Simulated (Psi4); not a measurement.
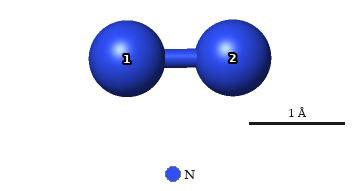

**Figure 1.** The starting structure (ball-and-stick view, seen on its broad side; atoms are numbered from 1 in the order of the input). Bond lengths as drawn: N–N 1.12 Å.

**Geometry relaxation, with input and output: N2 (part 1 of 3)**

The run: geometry relaxation of N2, SMILES N#N. Method and program: r2SCAN/aug-cc-pVDZ, RKS (Psi4 1.11).

The geometry comes from this level: UFF from SMILES.

## What the program printed
```
:00:56:33,37 WARNING  [psi4.optking:38] Some dependencies such as QCElemental have not yet finished migration to pydantic v2. If issues are encountered please downgrade pydantic or upgrade QCElemental as appropriate
    			-----------------------------------------

    			 OPTKING 3.0: for geometry optimizations

    			        with contributions from

    			-----------------------------------------

		 -- Optimization Parameters --
	GEOM_MAXITER                   =              60
	ALG_GEOM_MAXITER               =              50
	PRINT                          =               1
	OPT_TYPE                       =             MIN
	STEP_TYPE                      =             RFO
	PROGRAM                        =            PSI4
	STEEPEST_DESCENT_TYPE          =         OVERLAP
	CONJUGATE_GRADIENT_TYPE        =        FLETCHER
	OPT_COORDINATES                =        INTERNAL
	RFO_FOLLOW_ROOT                =           False
	RFO_ROOT                       =               0
	ACCEPT_SYMMETRY_BREAKING       =           False
	DYNAMIC_LVL                    =               0
	DYNAMIC_LVL_MAX                =               0
	IRC_STEP_SIZE                  =             0.2
	IRC_DIRECTION                  =         FORWARD
	IRC_POINTS                     =              20
	IRC_MODE                       =          NORMAL
	IRC_CONVERGENCE                =            -0.7
	INTRAFRAG_STEP_LIMIT           =             0.5
	INTRAFRAG_STEP_LIMIT_MIN       =           0.001
	INTRAFRAG_STEP_LIMIT_MAX       =             1.0
	INTERFRAG_STEP_LIMIT           =             0.5
	INTERFRAG_STEP_LIMIT_MIN       =           0.001
	INTERFRAG_STEP_LIMIT_MAX       =             1.0
	ENSURE_BT_CONVERGENCE          =           False
	SIMPLE_STEP_SCALING            =           False
	CONSECUTIVE_BACKSTEPS          =               0
	RFO_NORMALIZATION_MAX          =             100
	RSRFO_ALPHA_MAX                =     100000000.0
	PRINT_TRAJECTORY_XYZ_FILE      =           False
	WRITE_TRAJECTORY               =           False
	FROZEN_DISTANCE                =
	FROZEN_BEND                    =
gradient() will perform analytic gradient computation.

   => Loading Basis Set <=

    Name: AUG-CC-PVDZ
    Role: ORBITAL
    Keyword: BASIS

         ---------------------------------------------------------
                                   SCF
                              RKS Reference
                        1 Threads,   1525 MiB Core
         ---------------------------------------------------------

  ==> Geometry <==

    Molecular point group: d2h
    Full point group: D_inf_h

    Geometry (in Angstrom), charge = 0, multiplicity = 1:

       Center              X                  Y                   Z               Mass
    ------------   -----------------  -----------------  -----------------  -----------------
         N            0.560004000000     0.000000000000     0.000000000000    14.003074004430
         N           -0.560004000000    -0.000000000000     0.000000000000    14.003074004430

  Running in d2h symmetry.

  Rotational constants: A = ************  B =      1.91938  C =      1.91938 [cm^-1]
  Rotational constants: A = ************  B =  57541.55068  C =  57541.55068 [MHz]
  Nuclear repulsion =   23.151337600115355

  Charge       = 0
  Multiplicity = 1
  Electrons    = 14
  Nalpha       = 7
  Nbeta        = 7

  ==> Algorithm <==

  SCF Algorithm Type is DF.
  DIIS enabled.
  MOM disabled.
  Fractional occupation disabled.
  Guess Type is SAD.
  Energy threshold   = 1.00e-08
  Density threshold  = 1.00e-08
  Integral threshold = 1.00e-12

  ==> Primary Basis <==

  Basis Set: AUG-CC-PVDZ
    Blend: AUG-CC-PVDZ
    Number of shells: 18
    Number of basis functions: 46
    Number of Cartesian functions: 50
    Spherical Harmonics?: true
    Max angular momentum: 2

  ==> DFT Potential <==

   => LibXC <=

    Version 7.1.2

   => Composite Functional: R2SCAN <=

    r2SCAN Meta-GGA XC Functional  (0.1021/acs.jpclett.0c02405)

    Deriv               =              1
    GGA                 =           TRUE
    Meta                =           TRUE

    Exchange Hybrid     =          FALSE
    MP2 Hybrid          =          FALSE

   => Exchange Functionals <=

    1.0000   XC_MGGA_X_R2SCAN

   => Correlation Functionals <=

    1.0000   XC_MGGA_C_R2SCAN

   => LibXC Density Thresholds  <==

    XC_MGGA_C_R2SCAN:  1.00E-15
    XC_MGGA_X_R2SCAN:  1.00E-11

   => Molecular Quadrature <=

    Radial Scheme          =       TREUTLER
    Pruning Scheme         =           NONE
    Nuclear Scheme         =       TREUTLER

    Blocking Scheme        =         OCTREE
    BS radius alpha        =              1
    Pruning alpha          =              1
    Radial Points          =             75
    Spherical Points       =            302
    Total Points           =          44636
    Total Blocks           =            406
    Max Points             =            250
    Max Functions          =             46
    Weights Tolerance      =       1.00E-15

   => Loading Basis Set <=

    Name: (AUG-CC-PVDZ AUX)
    Role: JKFIT
    Keyword: DF_BASIS_SCF

 [-0.03630099 -0.00000000  0.00000000]]
:00:56:36,2 INFO     [psi4.optking.molsys:949] Projected (PHP) Hessian matrix
	   1.579904

:00:56:36,2 INFO     [psi4.optking.opt_helper:183]
	         Geometry (au)                                       Gradient (au)
   1.0582541892   0.0000000000   0.0000000000		   0.0363009913   0.0000000000   0.0000000000
  -1.0582541892  -0.0000000000   0.0000000000		  -0.0363009913  -0.0000000000   0.0000000000

:00:56:36,3 INFO     [psi4.optking.stepAlgorithms:929] 	Using RFO solution 1.
:00:56:36,3 INFO     [psi4.optking.displace:100] 	Determining Cartesian step for fragment 1.
:00:56:36,4 INFO     [psi4.optking.displace:415] 	Successfully converged to displaced geometry.
:00:56:36,4 INFO     [psi4.optking.displace:416] 	RMS(dx):  0.000e+00 	Max(dx):  0.000e+00 	RMS(dq):  0.000e+00
:00:56:36,4 INFO     [psi4.optking.displace:172]

	        --- Internal Coordinate Step in ANG or DEG, aJ/ANG or AJ/DEG ---
	-------------------------------------------------------------------------------
	           Coordinate      Previous         Force          Change          New
	           ----------      --------        ------          ------        ------
	               R(1,2)       1.12001       -0.29907       -0.01215       1.10786
	-------------------------------------------------------------------------------

:00:56:36,4 INFO     [psi4.optking.stepAlgorithms:113] 	|target step| :    0.0229645837
:00:56:36,4 INFO     [psi4.optking.stepAlgorithms:114] 	gradient     :   -0.0363009913
:00:56:36,4 INFO     [psi4.optking.stepAlgorithms:115] 	hessian      :    1.5799044183
:00:56:36,4 INFO     [psi4.optking.stepAlgorithms:113] 	|target step| :    0.0229645837
:00:56:36,4 INFO     [psi4.optking.stepAlgorithms:114] 	gradient     :   -0.0363009913
:00:56:36,4 INFO     [psi4.optking.stepAlgorithms:115] 	hessian      :    1.5799044183
:00:56:36,4 INFO     [psi4.optking.stepAlgorithms:206] 	Norm of achieved step-size    0.0229645837
:00:56:36,4 INFO     [psi4.optking.stepAlgorithms:208] 	Norm of achieved step-size (cart):    0.0162384128
:00:56:36,4 INFO     [psi4.optking.opt_helper:165] Molsys:

	                            ===> Fragment 1 <==

	 Z (Atomic Numbers)          Masses                          Geom
	       7.000000            14.003074          1.04677190  0.00000000  0.00000000
	       7.000000            14.003074         -1.04677190 -0.00000000  0.00000000

	 - Coordinate -           - BOHR/RAD -       - ANG/DEG -
	 R(1,2)           =         2.093544           1.107856

:00:56:36,5 INFO     [psi4.optking.convcheck:76] Performing convergence check.
:00:56:36,5 INFO     [psi4.optking.convcheck:282]
	                                 ==> Convergence Check <==

	Measures of convergence in internal coordinates in au.

	Criteria marked as inactive (o), active & met (*), and active & unmet ( ).

	----------------------------------------------------------------------------------------------~
	   Step    Total Energy     Delta E     Max Force     RMS Force      Max Disp      RMS Disp   ~
	----------------------------------------------------------------------------------------------~
	  Convergence Criteria     1.00e-06 *    3.00e-04 *             o    1.20e-03 *             o~
	----------------------------------------------------------------------------------------------~
	     1    -109.48279209   -1.09e+02      3.63e-02      3.63e-02 o    2.30e-02      2.30e-02 o  ~
	----------------------------------------------------------------------------------------------

:00:56:36,5 INFO     [psi4.optking.stepAlgorithms:296] 	Convergence check returned False
:00:56:36,34 INFO     [psi4.driver.task_planner:259] PLANNING Atomic:  keywords={'GEOM_MAXITER': 60, 'SCF__GUESS': 'READ', 'SCF__INTS_TOLERANCE': 1e-12, 'function_kwargs': {}}
:00:56:36,37 INFO     [psi4.driver.driver:644] Compute gradient(): method=r2scan, basis=aug-cc-pvdz, molecule=default, nre=23.40529017129989
 [-0.00236820 -0.00000000 -0.00000000]]

 	   1.477614

	   1.477614

	         Geometry (au)                                       Gradient (au)
   1.0467718973   0.0000000000   0.0000000000		   0.0023681981   0.0000000000   0.0000000000
  -1.0467718973  -0.0000000000   0.0000000000		  -0.0023681981  -0.0000000000  -0.0000000000

	Current energy:      -109.4832519886
	Energy change for the previous step:
		Actual       :        -0.0004598960
		Projected    :        -0.0004168186

	        --- Internal Coordinate Step in ANG or DEG, aJ/ANG or AJ/DEG ---
	-------------------------------------------------------------------------------
	           Coordinate      Previous         Force          Change          New
	           ----------      --------        ------          ------        ------
	               R(1,2)       1.10786       -0.01951       -0.00085       1.10701
	-------------------------------------------------------------------------------

	                            ===> Fragment 1 <==

	 Z (Atomic Numbers)          Masses                          Geom
	       7.000000            14.003074          1.04597054  0.00000000  0.00000000
	       7.000000            14.003074         -1.04597054 -0.00000000  0.00000000

	 - Coordinate -           - BOHR/RAD -       - ANG/DEG -
	 R(1,2)           =         2.091941           1.107008

	                                 ==> Convergence Check <==

	Measures of convergence in internal coordinates in au.

	Criteria marked as inactive (o), active & met (*), and active & unmet ( ).

	----------------------------------------------------------------------------------------------
	   Step    Total Energy     Delta E     Max Force     RMS Force      Max Disp      RMS Disp
	----------------------------------------------------------------------------------------------
	  Convergence Criteria     1.00e-06 *    3.00e-04 *             o    1.20e-03 *             o
	----------------------------------------------------------------------------------------------
	     2    -109.48325199   -4.60e-04      2.37e-03      2.37e-03 o    1.60e-03      1.60e-03 o  ~
	----------------------------------------------------------------------------------------------

:00:56:39,47 INFO     [psi4.driver.driver:647] Return gradient(): -109.48325444558049
:00:56:39,48 INFO     [psi4.driver.driver:648] [[-0.00011314 -0.00000000  0.00000000]
 [ 0.00011314  0.00000000  0.00000000]]
:00:56:39,51 INFO     [psi4.optking.history:270] 	Performing BFGS update.
:00:56:39,51 INFO     [psi4.optking.history:281] 	Using 2 previous steps for update.
:00:56:39,51 INFO     [psi4.optking.history:318] 	Steps to be used in Hessian update:  2 1

:00:56:39,52 INFO     [psi4.optking.history:419] 	Updated Hessian (in au)
 	   1.482220

:00:56:39,52 INFO     [psi4.optking.molsys:949] Projected (PHP) Hessian matrix
	   1.482220

:00:56:39,52 INFO     [psi4.optking.opt_helper:183]
	         Geometry (au)                                       Gradient (au)
   1.0459705406   0.0000000000   0.0000000000		  -0.0001131361  -0.0000000000   0.0000000000
  -1.0459705406  -0.0000000000   0.0000000000		   0.0001131361   0.0000000000   0.0000000000

:00:56:39,52 INFO     [psi4.optking.stepAlgorithms:368] 	Current Step Report

	Current energy:      -109.4832544456
	Energy change for the previous step:
		Actual       :        -0.0000024569
		Projected    :        -0.0000018978

:00:56:39,52 INFO     [psi4.optking.stepAlgorithms:371] 	Energy ratio =    1.29464
:00:56:39,52 INFO     [psi4.optking.stepAlgorithms:929] 	Using RFO solution 1.
:00:56:39,53 INFO     [psi4.optking.displace:100] 	Determining Cartesian step for fragment 1.
:00:56:39,53 INFO     [psi4.optking.displace:415] 	Successfully converged to displaced geometry.
:00:56:39,53 INFO     [psi4.optking.displace:416] 	RMS(dx):  0.000e+00 	Max(dx):  0.000e+00 	RMS(dq):  0.000e+00
:00:56:39,53 INFO     [psi4.optking.displace:172]

	        --- Internal Coordinate Step in ANG or DEG, aJ/ANG or AJ/DEG ---
	-------------------------------------------------------------------------------
	           Coordinate      Previous         Force          Change          New
	           ----------      --------        ------          ------        ------
	               R(1,2)       1.10701        0.00093        0.00004       1.10705
	-------------------------------------------------------------------------------

:00:56:39,53 INFO     [psi4.optking.stepAlgorithms:113] 	|target step| :    0.0000763288
:00:56:39,53 INFO     [psi4.optking.stepAlgorithms:114] 	gradient     :   -0.0001131361
:00:56:39,53 INFO     [psi4.optking.stepAlgorithms:115] 	hessian      :    1.4822195233
:00:56:39,53 INFO     [psi4.optking.stepAlgorithms:113] 	|target step| :    0.0000763288
:00:56:39,53 INFO     [psi4.optking.stepAlgorithms:114] 	gradient     :   -0.0001131361
:00:56:39,53 INFO     [psi4.optking.stepAlgorithms:115] 	hessian      :    1.4822195233
:00:56:39,53 INFO     [psi4.optking.stepAlgorithms:206] 	Norm of achieved step-size    0.0000763288
:00:56:39,53 INFO     [psi4.optking.stepAlgorithms:208] 	Norm of achieved step-size (cart):    0.0000539726
:00:56:39,54 INFO     [psi4.optking.opt_helper:165] Molsys:

	                            ===> Fragment 1 <==
```

The Psi4 run behind this (2 atoms in its input) took 7.5 s (wall time) on one thread of Intel Xeon 6975P-C (Granite Rapids). The host was shared with other jobs, which can slow a run.
